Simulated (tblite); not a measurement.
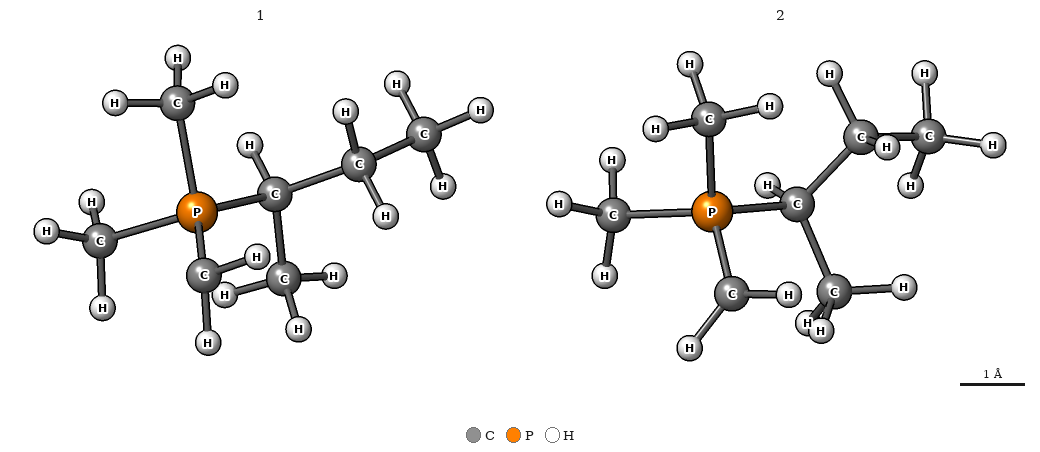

Two geometries of C7H17P, drawn at one scale. One is the start of a relaxation, the other its converged end. The picture is a ball-and-stick view, seen at a tilt.

Computed with tblite, GFN2-xTB geometry optimisation, gas phase. 

> Which of the two is the end point?

Structure 1 is the relaxed one. The largest move after the best rigid fit is that of an H atom, 1.55 Å. By element the largest moves are H 1.55 Å, C 0.84 Å, P 0.19 Å. Among the contacts that change: C–P 1.810 → 1.915 Å, C–P 1.611 → 1.701 Å, C–H 1.130 → 1.089 Å, C–P 1.789 → 1.826 Å. Among the angles between lasting bonds that change: C–P–C 107.1° → 131.3°, P–C–H 121.8° → 111.3°, C–P–C 112.0° → 101.7°. Groups turn about C–C by about 60°, C–P by about 45°, C–C by about 35°. After 181 geometry steps the energy has fallen by 36.1 kcal/mol.
